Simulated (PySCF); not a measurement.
**NMR shielding calculation of Si$_{5}$H$_{12}$O**

The run: NMR shielding calculation of Si$_{5}$H$_{12}$O, SMILES [SiH3]O[SiH2][SiH]([SiH3])[SiH3]. Method and program: GIAO PBE0/pcSseg-1 NMR shielding, non-relativistic, IEF-PCM dichloromethane (PySCF 2.14.0).

The geometry comes from this level: GFN2-xTB. It belongs to a series of runs on one base structure; here: solvent dichloromethane; PBE0/pcSseg-1. Figures and captions count atoms from 1; the log counts them from 0 in places.

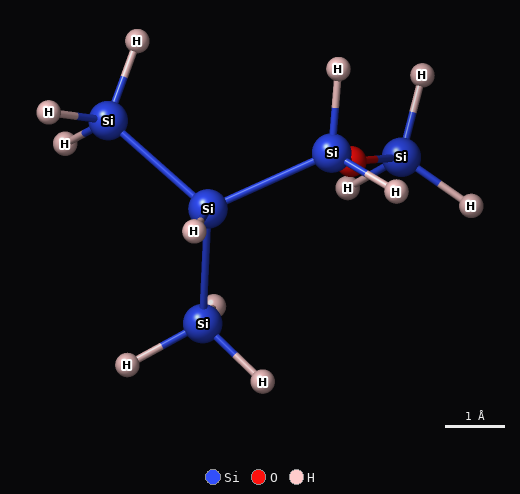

*The structure (ball-and-stick view, seen at a tilt).*

Bond lengths as drawn: H–Si 1.46 to 1.49 Å, O–Si 1.61 to 1.63 Å and Si–Si 2.31 to 2.34 Å.

### Input file
```
{"job": {"kind": "nmr", "xc": "PBE0", "basis": "pcSseg-1", "solvent": "dichloromethane", "pop": false}, "charge": 0, "multiplicity": 1}
Si     3.026383    -0.646724    -0.323067
O      1.701740    -0.172694     0.466618
Si     0.786819     0.361677     1.707944
Si    -1.319131     0.218115     0.758583
Si    -1.589502    -1.783969    -0.410619
Si    -1.873449     2.090338    -0.524532
H      3.962682     0.474794    -0.355253
H      3.596696    -1.790080     0.385828
H      2.527069    -0.998641    -1.649134
H      1.113748    -0.492865     2.857141
H      1.299762     1.698371     2.040556
H     -2.281312     0.200387     1.893132
H     -0.691290    -1.834787    -1.568177
H     -2.944166    -1.977835    -0.941514
H     -1.301756    -2.980576     0.387388
H     -0.832808     3.124499    -0.506292
H     -2.087063     1.759786    -1.938048
H     -3.103182     2.756521    -0.086490
```

The first line tells a small driver script what to run in PySCF; the rest is the geometry in Å.

Run on 1 CPU thread, shared host.

Run as:
```bash
OMP_NUM_THREADS=1 python <driver script> task.json out
```

### The program's output
```
coarse grid: 16648 points
cycle   1  E = -1529.0498574472  dE =  7.200e-02  |g| = 7.627e-01  |ddm| = 3.765e+00
cycle   2  E = -1528.8426562293  dE =  2.072e-01  |g| = 1.285e+00  |ddm| = 1.865e+00
cycle   3  E = -1529.1508659573  dE = -3.082e-01  |g| = 7.063e-02  |ddm| = 1.389e+00
cycle   4  E = -1529.1518452376  dE = -9.793e-04  |g| = 1.954e-02  |ddm| = 1.003e-01
cycle   5  E = -1529.1519351700  dE = -8.993e-05  |g| = 3.578e-03  |ddm| = 3.048e-02
cycle   6  E = -1529.1519393450  dE = -4.175e-06  |g| = 9.310e-04  |ddm| = 6.936e-03
final grid: 135304 points
cycle   7  E = -1529.1931693320  dE = -9.436e-06  |g| = 6.895e-03  |ddm| = 1.705e-02
cycle   8  E = -1529.1931577676  dE =  1.156e-05  |g| = 1.062e-02  |ddm| = 1.257e-02
cycle   9  E = -1529.1931767212  dE = -1.895e-05  |g| = 4.702e-04  |ddm| = 8.064e-03
cycle  10  E = -1529.1931767543  dE = -3.311e-08  |g| = 5.053e-05  |ddm| = 4.707e-04
cycle  11  E = -1529.1931767549  dE = -5.562e-10  |g| = 1.087e-05  |ddm| = 9.458e-05
```

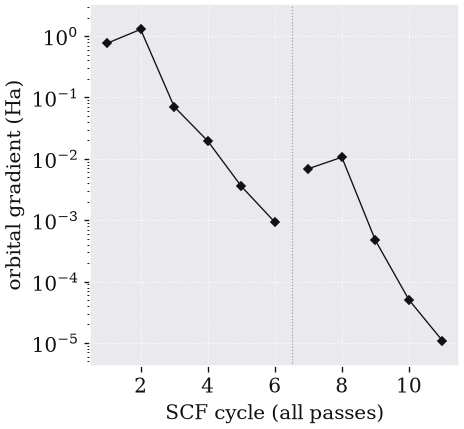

*Convergence of the self-consistent field: orbital gradient against the SCF cycle. The dotted line marks the change from a coarse to the final integration grid.*

The first 6 cycles use a coarse grid, the final grid takes over at cycle 7, and the field converges after 11 cycles in all.

```
converged SCF energy = -1529.1931767549

GIAO shielding tensors (ppm)
atom      isotropic    diamagn.    paramagn.     s11        s22        s33       span
  0 Si     390.432     880.639    -490.207    352.305    355.501    463.492    111.187
  1 O      334.211     400.555     -66.344    232.690    373.548    396.395    163.704
  2 Si     365.526     879.942    -514.416    305.303    351.125    440.149    134.846
  3 Si     495.990     883.088    -387.098    475.286    503.757    508.928     33.641
  4 Si     459.210     880.924    -421.714    442.098    456.123    479.410     37.312
  5 Si     461.217     880.402    -419.185    447.344    452.000    484.306     36.961
  6 H       26.693      28.962      -2.269     23.170     24.869     32.040      8.870
  7 H       26.706      28.900      -2.194     23.343     24.848     31.928      8.586
  8 H       26.698      30.805      -4.107     22.633     26.117     31.345      8.713
  9 H       25.967      29.118      -3.151     22.401     24.730     30.768      8.366
 10 H       26.017      29.341      -3.324     22.642     24.834     30.575      7.933
 11 H       28.633      30.367      -1.734     24.878     25.834     35.188     10.310
 12 H       28.112      30.798      -2.686     24.647     26.627     33.063      8.416
 13 H       28.054      29.418      -1.363     24.316     25.790     34.057      9.742
 14 H       27.986      29.789      -1.803     24.398     25.663     33.896      9.498
 15 H       28.079      29.605      -1.526     24.185     26.440     33.611      9.426
 16 H       28.157      29.623      -1.466     24.373     26.555     33.543      9.170
 17 H       28.062      28.984      -0.922     24.376     25.547     34.263      9.888
```

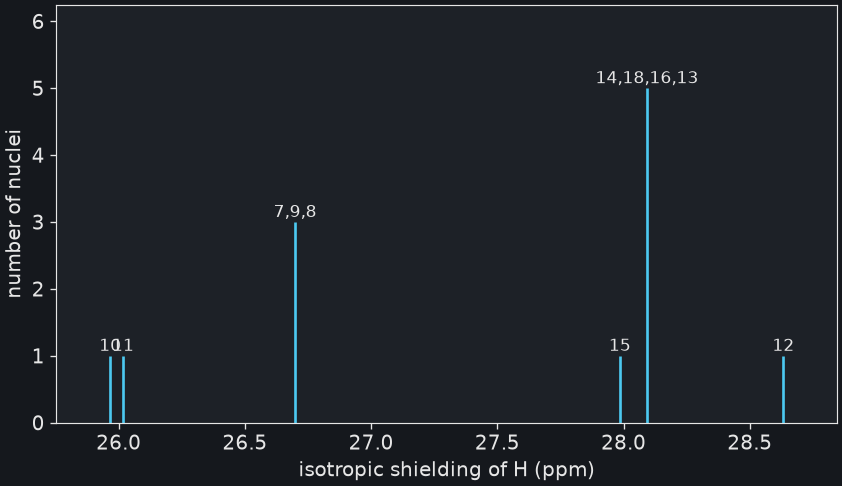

*Isotropic shieldings of the hydrogen nuclei in this fixed geometry, labelled by atom number; shielding grows to the right, so chemical shift grows to the left.*

The least shielded is H10 (26.0 ppm), the most shielded H12 (28.6 ppm).

### Summary

| quantity | value |
| --- | --- |
| outcome | converged |
| total energy | −1529.193177 hartree |
| HOMO | −7.79 eV |
| LUMO | −0.81 eV |
| dipole moment | 0.63 D |
| isotropic shielding, Si | 365.5 to 496.0 ppm |
| isotropic shielding, O | 334.2 ppm |
| isotropic shielding, H | 26.0 to 28.6 ppm |
| wall time | 29 s |
| peak memory | 1 GiB |

### Notes

Settings chosen away from the usual ones: solvent dichloromethane; PBE0/pcSseg-1.

Hardware: one thread of Arm Neoverse V2. The machine was shared with other jobs.
